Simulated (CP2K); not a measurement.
**NEXAFS of 3-cyanopyridine from linear-response TDDFT**

Where do the core excitations of 3-cyanopyridine lie (C K edge), and which settings decide that?

Method: linear-response TDDFT with core-valence separation, all-electron GAPW, in CP2K 2026.2.

**1. Set-up**

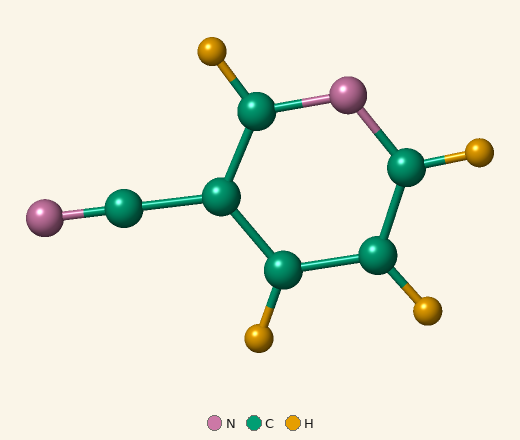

Start, viewed tilted; nitrogen pink, carbon teal, hydrogen orange.

Bond lengths: N1–C2 1.160 Å, C2–C3 1.428 Å, C3–C4 1.395 Å, C4–C5 1.394 Å, C5–C6 1.386 Å, C6–N7 1.351 Å, C3–C8 1.387 Å, N7–C8 1.355 Å, C4–H9 1.088 Å, C5–H10 1.085 Å, C6–H11 1.087 Å, C8–H12 1.088 Å. Angles: N1–C2–C3 179.9°, C2–C3–C4 121.4°, C2–C3–C8 120.6°, C4–C3–C8 118.0°, C3–C4–C5 119.4°, C3–C4–H9 120.8°, C5–C4–H9 119.8°, C4–C5–C6 118.3°, C4–C5–H10 121.1°, C6–C5–H10 120.6°, C5–C6–N7 123.6°, C5–C6–H11 121.1°, N7–C6–H11 115.3°, C6–N7–C8 116.8°.

**2. Geometry**

The start structure is a rough guess, built from the bonding pattern.

run.inp

```
&GLOBAL
  PROJECT mol
  RUN_TYPE GEO_OPT
  PRINT_LEVEL LOW
  PREFERRED_DIAG_LIBRARY SCALAPACK
&END GLOBAL
&MOTION
  &GEO_OPT
    OPTIMIZER BFGS
    MAX_ITER 60
    MAX_FORCE 6.0E-4
    MAX_DR 6.0E-3
    RMS_DR 3.0E-3
  &END GEO_OPT
&END MOTION
&FORCE_EVAL
  &DFT
    BASIS_SET_FILE_NAME BASIS_MOLOPT_UZH
    POTENTIAL_FILE_NAME POTENTIAL_UZH
    CHARGE 0
    &MGRID
      CUTOFF 320
      REL_CUTOFF 40
    &END MGRID
    &SCF
      EPS_SCF 1.0E-6
      MAX_SCF 60
    &END SCF
    &XC
      &XC_FUNCTIONAL PBE
      &END XC_FUNCTIONAL
    &END XC
  &END DFT
  &SUBSYS
    &CELL
      ABC 14 14 14
      PERIODIC XYZ
    &END CELL
    &TOPOLOGY
      &CENTER_COORDINATES
      &END CENTER_COORDINATES
    &END TOPOLOGY
    &COORD
      N     3.507700    0.394900   -0.047700
      C     2.360700    0.219300   -0.032900
      C     0.949200    0.006300   -0.014600
      C     0.053000    1.075100    0.016600
      C    -1.316700    0.818800    0.033600
      C    -1.739400   -0.501300    0.018700
      N    -0.896400   -1.557100   -0.011400
      C     0.429900   -1.280000   -0.027400
      H     0.411000    2.102100    0.027800
      H    -2.037900    1.628900    0.057900
      H    -2.796700   -0.752200    0.031000
      H     1.075600   -2.154800   -0.051600
    &END COORD
    &KIND N
      BASIS_SET TZV2P-MOLOPT-PBE-GTH-q5
      POTENTIAL GTH-PBE-q5
    &END KIND
    &KIND C
      BASIS_SET TZV2P-MOLOPT-PBE-GTH-q4
      POTENTIAL GTH-PBE-q4
    &END KIND
    &KIND H
      BASIS_SET TZV2P-MOLOPT-PBE-GTH-q1
      POTENTIAL GTH-PBE-q1
    &END KIND
  &END SUBSYS
&END FORCE_EVAL
```

Command:

```bash
$ OMP_NUM_THREADS=2 cp2k.psmp -i run.inp -o run.out
```

Numbers of over 12 decimals in the logs are rounded to 6 here.

The log of the run:

```text
 [... set-up and first SCF ...]
    20 DIIS/Diag.  0.11E-05    1.5     0.00000054       -56.3509290453 -4.55E-13
  *** SCF run converged in    20 steps ***
  Electronic density on regular grids:        -38.0000000000        0.0000000000
  Core density on regular grids:               37.9999999973       -0.0000000027
  Total charge density on r-space grids:       -0.0000000026
  Total charge density g-space grids:          -0.0000000026
  Overlap energy of the core charge distribution:               8.91772e-06
[...]
Total charge density on r-space grids:       -0.0000000025
  Total charge density g-space grids:          -0.0000000025
  Overlap energy of the core charge distribution:               7.70775e-06
  Self energy of the core charge distribution:               -135.310536
  Core Hamiltonian energy:                                     41.270459
  Hartree energy:                                              54.464826
  Exchange-correlation energy:                                -16.777081
  Total energy:                                               -56.352324
 ENERGY| Total FORCE_EVAL ( QS ) energy [hartree]            -56.352324
```

Run time: 7.1 min. Hardware: 2 threads of Arm Neoverse V2, shared host; peak memory 1.6 GiB; 12 min of CPU time.

The optimisation converged. Bond lengths (Å): N1–C2 1.167, C2–C3 1.429, C3–C4 1.405, C3–C8 1.411, C4–C5 1.391, C5–C6 1.398, C6–N7 1.346, N7–C8 1.338, C–H 1.089 to 1.092.

**3. C K edge, PBEh(45%), aug-cc-pVDZ**

One atom of each bonding pattern is excited: C2 (bonded to C and N), C3 (bonded to 3 C), C4 (bonded to 2 C and H), C5 (bonded to 2 C and H), C6 (bonded to C, N and H) and C8 (bonded to C, N and H).

run.inp

```
&GLOBAL
  PROJECT mol
  RUN_TYPE ENERGY
  PRINT_LEVEL LOW
  PREFERRED_DIAG_LIBRARY SCALAPACK
&END GLOBAL
&FORCE_EVAL
  &DFT
    BASIS_SET_FILE_NAME EMSL_BASIS_SETS
    POTENTIAL_FILE_NAME POTENTIAL
    AUTO_BASIS RI_XAS MEDIUM
    CHARGE 0
    &MGRID
      CUTOFF 300
      REL_CUTOFF 50
      NGRIDS 5
    &END MGRID
    &QS
      METHOD GAPW
    &END QS
    &POISSON
      PERIODIC NONE
      PSOLVER WAVELET
    &END POISSON
    &SCF
      SCF_GUESS ATOMIC
      EPS_SCF 1.0E-07
      MAX_SCF 60
    &END SCF
    &XC
      &XC_FUNCTIONAL
        &HYB_GGA_XC_PBEH
          _BETA 0.45
        &END HYB_GGA_XC_PBEH
      &END XC_FUNCTIONAL
      &HF
        FRACTION 0.45
        &MEMORY
          MAX_MEMORY 6000
        &END MEMORY
      &END HF
    &END XC
    &XAS_TDP
      &DONOR_STATES
        DEFINE_EXCITED BY_INDEX
        ATOM_LIST 2 3 4 5 6 8
        STATE_TYPES 1s 1s 1s 1s 1s 1s
        N_SEARCH 8
        LOCALIZE
      &END DONOR_STATES
      TAMM_DANCOFF T
      N_EXCITED 30
      GRID C 150 200
      &KERNEL
        RI_REGION 3
        &XC_FUNCTIONAL
          &HYB_GGA_XC_PBEH
            _BETA 0.45
          &END HYB_GGA_XC_PBEH
        &END XC_FUNCTIONAL
        &EXACT_EXCHANGE
          FRACTION 0.45
        &END EXACT_EXCHANGE
      &END KERNEL
    &END XAS_TDP
    &LOCALIZE
    &END LOCALIZE
  &END DFT
  &SUBSYS
    &CELL
      ABC 15 15 15
      PERIODIC NONE
    &END CELL
    &TOPOLOGY
      &CENTER_COORDINATES
      &END CENTER_COORDINATES
    &END TOPOLOGY
    &COORD
      N     3.506115    0.439099   -0.080547
      C     2.353562    0.257720   -0.050741
      C     0.943872    0.026522   -0.018018
      C     0.031349    1.094964    0.009731
      C    -1.328434    0.801108    0.037789
      C    -1.729194   -0.538571    0.033843
      N    -0.869951   -1.574584    0.006338
      C     0.437183   -1.289955   -0.017783
      H     0.390711    2.122905    0.006500
      H    -2.071390    1.597138    0.060711
      H    -2.789626   -0.799221    0.053422
      H     1.125804   -2.137125   -0.041245
    &END COORD
    &KIND N
      BASIS_SET aug-cc-pVDZ
      POTENTIAL ALL
    &END KIND
    &KIND C
      BASIS_SET aug-cc-pVDZ
      POTENTIAL ALL
    &END KIND
    &KIND H
      BASIS_SET aug-cc-pVDZ
      POTENTIAL ALL
    &END KIND
  &END SUBSYS
&END FORCE_EVAL
```

The log of the run:

```text
[banner, memory and clock lines left out]
 [... set-up lines ...]
 [... banner ...]
 TOTAL NUMBERS AND MAXIMUM NUMBERS
  Total number of            - Atomic kinds:                                   3
                             - Atoms:                                         12
                             - Shell sets:                                    84
                             - Shells:                                        92
                             - Primitive Cartesian functions:                164
                             - Cartesian basis functions:                    236
                             - Spherical basis functions:                    220
  Maximum angular momentum of the orbital basis functions:                     2
 SCF PARAMETERS         Density guess:                                    ATOMIC
                        max_scf:                                              60
                        max_scf_history:                                       0
                        max_diis:                                              4
                        eps_scf:                                        1.00E-07
                        eps_scf_history:                                0.00E+00
                        eps_diis:                                       1.00E-01
                        eps_eigval:                                     1.00E-05
                        level_shift [a.u.]:                             0.000000
                        Mixing method:                           DIRECT_P_MIXING
                        No outer SCF
 Extrapolation method: initial_guess
 Number of electrons:                                                         54
 Number of occupied orbitals:                                                 27
 Number of molecular orbitals:                                                27
 Number of orbital functions:                                                220
 Number of independent orbital functions:                                    220
 SCF WAVEFUNCTION OPTIMIZATION
  Step     Update method      Time    Convergence         Total energy    Change
     1 P_Mix/Diag. 0.40E+00   20.3     2.58267619      -342.5400688439 -3.43E+02
     2 P_Mix/Diag. 0.40E+00    4.5     1.83551901      -341.3177173495  1.22E+00
     3 P_Mix/Diag. 0.40E+00    4.5     0.84153281      -340.7596368304  5.58E-01
     4 P_Mix/Diag. 0.40E+00    4.4     0.50639409      -340.4904708989  2.69E-01
     5 P_Mix/Diag. 0.40E+00    4.3     0.27256196      -340.3533510687  1.37E-01
     6 P_Mix/Diag. 0.40E+00    4.3     0.15420774      -340.2801350211  7.32E-02
     7 P_Mix/Diag. 0.40E+00    4.3     0.09805036      -340.2395800153  4.06E-02
     8 DIIS/Diag.  0.29E-02    4.2     0.09649444      -340.2165106764  2.31E-02
     9 DIIS/Diag.  0.40E-03    4.3     0.00143227      -340.1838325532  3.27E-02
    10 DIIS/Diag.  0.22E-03    4.2     0.00145833      -340.1838328883 -3.35E-07
    11 DIIS/Diag.  0.20E-03    4.3     0.00028003      -340.1838329436 -5.52E-08
    12 DIIS/Diag.  0.11E-03    4.3     0.00021500      -340.1838329667 -2.31E-08
    13 DIIS/Diag.  0.25E-04    4.2     0.00001757      -340.1838329704 -3.79E-09
    14 DIIS/Diag.  0.31E-05    4.2     0.00000363      -340.1838329707 -2.09E-10
    15 DIIS/Diag.  0.16E-05    4.4     0.00000253      -340.1838329707 -7.50E-12
    16 DIIS/Diag.  0.54E-06    4.3     0.00000090      -340.1838329707 -3.64E-12
    17 DIIS/Diag.  0.58E-06    4.3     0.00000107      -340.1838329707 -5.68E-14
    18 DIIS/Diag.  0.58E-06    4.4     0.00000073      -340.1838329707 -1.71E-13
    19 DIIS/Diag.  0.17E-06    4.4     0.00000012      -340.1838329707  0.00E+00
    20 DIIS/Diag.  0.40E-07    4.3     0.00000003      -340.1838329707  5.68E-14
  *** SCF run converged in    20 steps ***
  Electronic density on regular grids:        -39.1071340590       14.8928659410
  Core density on regular grids:               54.0000000000       -0.0000000000
  Hard and soft densities (Lebedev):         -292.6086809948     -277.7158145873
  Total Rho_soft + Rho1_hard - Rho1_soft      -54.0000004666
  Total charge density (r-space):              -0.0000004666
  Total Rho_soft + Rho0_soft (g-space):        -0.0000005369
  Overlap energy of the core charge distribution:               3.06631e-05
  Self energy of the core charge distribution:               -275.917529
  Core Hamiltonian energy:                                    -57.318408
  Hartree energy:                                             106.979650
  Exchange-correlation energy:                                -10.328940
  Hartree-Fock Exchange energy:                               -20.529922
  GAPW| Exc from hard and soft atomic rho1:                   -16.501432
  GAPW| local Eh = 1 center integrals:                        -66.567283
  Total energy:                                              -340.183833
  !===========================================================================!
  !                              XAS TDP                                      !
  !    Starting TDDFPT driven X-rays absorption spectroscopy calculations     !
  !===========================================================================!
  # Create and initialize the XAS_TDP environment
 LOCALIZE| The spread relative to a set of orbitals is computed
[...]
# Diagonalize localized MOs wrt the KS matrix in the subspace of each excited
    atom for better donor state identification.
  # Assign the relevant subset of the    8  lowest energy MOs to excited atoms
                    Associated    Associated        Distance to   MO spread (Ang^2)
  Spin  MO index    atom index     atom kind    MO center (Ang)   -w_i ln(|z_ij|^2)
     1         3             8             C          5.852E-05           2.757E-02
     1         4             3             C          6.345E-05           2.758E-02
     1         5             6             C          6.238E-05           2.757E-02
     1         6             4             C          1.846E-05           2.757E-02
     1         7             2             C          1.624E-05           2.759E-02
     1         8             5             C          1.410E-05           2.757E-02
  # Integrating the xc kernel on the atomic grids ...
      Excited atom, natoms in RI_REGION:
                 2                    7
                 3                   10
                 4                    9
                 5                    9
                 6                    8
                 8                    8
  # Computing the RI 3-center Coulomb integrals ...
  # Computing the RI 3-center Exchange integrals for batch    1(/   3) of 2 atoms of kind: C
  # Start of calculations for donor state of type 1s for atom   5 of kind C
    The following localized MO(s) have been associated with the donor state(s)
    based on the overlap with the components of a minimal STO basis:
                                             Spin   MO index     overlap(sum)
                                                1          8          0.97929
    The next best overlap for spin 1 is 0.00000 for MO with index    1
    Mulliken population analysis retricted to the associated MO(s) yields:
                                                  Spin  MO index     charge
                                                     1         8      0.978
    Calculations done:
    First singlet XAS excitation energy (eV):                281.423569
  # Start of calculations for donor state of type 1s for atom   8 of kind C
    The following localized MO(s) have been associated with the donor state(s)
    based on the overlap with the components of a minimal STO basis:
                                             Spin   MO index     overlap(sum)
                                                1          3          0.98029
    The next best overlap for spin 1 is 0.00000 for MO with index    1
    Mulliken population analysis retricted to the associated MO(s) yields:
                                                  Spin  MO index     charge
                                                     1         3      0.979
    Calculations done:
    First singlet XAS excitation energy (eV):                281.593518
  # Computing the RI 3-center Exchange integrals for batch    2(/   3) of 2 atoms of kind: C
  # Start of calculations for donor state of type 1s for atom   4 of kind C
    The following localized MO(s) have been associated with the donor state(s)
    based on the overlap with the components of a minimal STO basis:
                                             Spin   MO index     overlap(sum)
                                                1          6          0.97271
    The next best overlap for spin 1 is 0.00000 for MO with index    1
    Mulliken population analysis retricted to the associated MO(s) yields:
                                                  Spin  MO index     charge
                                                     1         6      0.971
    Calculations done:
    First singlet XAS excitation energy (eV):                281.039609
  # Start of calculations for donor state of type 1s for atom   6 of kind C
    The following localized MO(s) have been associated with the donor state(s)
    based on the overlap with the components of a minimal STO basis:
                                             Spin   MO index     overlap(sum)
                                                1          5          0.98462
    The next best overlap for spin 1 is 0.00000 for MO with index    1
    Mulliken population analysis retricted to the associated MO(s) yields:
                                                  Spin  MO index     charge
                                                     1         5      0.984
    Calculations done:
    First singlet XAS excitation energy (eV):                281.429043
  # Computing the RI 3-center Exchange integrals for batch    3(/   3) of 2 atoms of kind: C
  # Start of calculations for donor state of type 1s for atom   2 of kind C
    The following localized MO(s) have been associated with the donor state(s)
    based on the overlap with the components of a minimal STO basis:
                                             Spin   MO index     overlap(sum)
                                                1          7          0.99406
    The next best overlap for spin 1 is 0.00000 for MO with index    1
    Mulliken population analysis retricted to the associated MO(s) yields:
                                                  Spin  MO index     charge
                                                     1         7      0.994
    Calculations done:
    First singlet XAS excitation energy (eV):                282.014667
  # Start of calculations for donor state of type 1s for atom   3 of kind C
    The following localized MO(s) have been associated with the donor state(s)
    based on the overlap with the components of a minimal STO basis:
                                             Spin   MO index     overlap(sum)
                                                1          4          0.98152
    The next best overlap for spin 1 is 0.00000 for MO with index    1
    Mulliken population analysis retricted to the associated MO(s) yields:
                                                  Spin  MO index     charge
                                                     1         4      0.980
    Calculations done:
    First singlet XAS excitation energy (eV):                281.927662
  !===========================================================================!
  !     End of TDDFPT driven X-rays absorption spectroscopy calculations      !
  !===========================================================================!
 ENERGY| Total FORCE_EVAL ( QS ) energy [hartree]           -340.183833
```

It took 2.2 min on 2 threads; peak memory 3 GiB.

220 basis functions. The leading line of an atom is its first one with 35 % of the strongest within 2.5 eV of its lowest line over the strength cut. The first lines with a strength over 0.0015, states within 0.01 eV together:

```tsv
atom	energy (eV)	states	strength, one atom
C2 (bonded to C and N)	282.01	1	0.0343
	282.47	1	0.0558
	285.46	1	0.0274
	287.26	1	0.0022
	288.08	1	0.0032
	289.81	1	0.0030
	290.64	1	0.0019
C3 (bonded to 3 C)	281.93	1	0.0406
	285.98	1	0.0069
	286.69	1	0.0129
	286.87	1	0.0028
	287.02	1	0.0045
	287.28	1	0.0024
	288.43	1	0.0051
C4 (bonded to 2 C and H)	281.04	1	0.0558
	285.25	1	0.0133
	286.25	1	0.0032
	286.48	1	0.0061
	286.85	1	0.0036
	287.29	1	0.0015
	288.12	1	0.0054
C5 (bonded to 2 C and H)	281.42	1	0.0506
	284.67	1	0.0127
	285.96	1	0.0021
	286.06	1	0.0017
	286.26	1	0.0085
	286.60	1	0.0017
	286.69	1	0.0018
C6 (bonded to C, N and H)	281.43	1	0.0558
	285.64	1	0.0122
	286.70	1	0.0040
	287.23	1	0.0090
	287.31	1	0.0017
	287.42	1	0.0021
	288.44	2	0.0095
C8 (bonded to C, N and H)	281.59	1	0.0585
	286.01	1	0.0127
	286.69	1	0.0028
	286.81	1	0.0056
	287.42	2	0.0050
	287.89	1	0.0023
	288.61	1	0.0021
```

On this uncorrected scale the thresholds (GW2X ionisation energy less its shift, from the run below) lie at C2 287.5, C3 287.9, C4 287.6, C5 287.1, C6 287.9 and C8 288.0 eV; lines above them are discretised continuum.

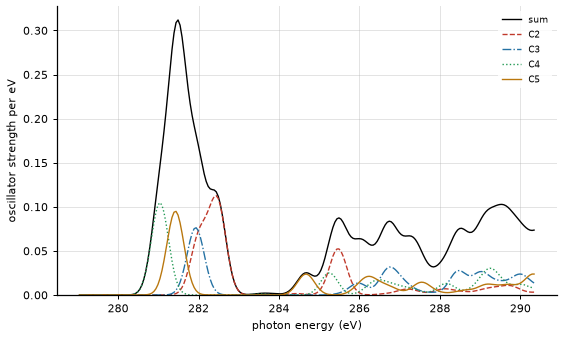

The C K spectrum of all atoms, Gaussian full width 0.5 eV.

[end of part 1 of 3]

[Banner, clock and machine lines of the logs are left out without a mark of their own.]

[Logs are printed without paths, hosts, clocks, repeated set-up lines and the standing remarks that a program may print on its own settings, such as how far it seeks lower states.]

[Hosts, paths, dates, database ids (printed as entryN), source tags and the programs' standing remarks are cut or masked in the printed files.]
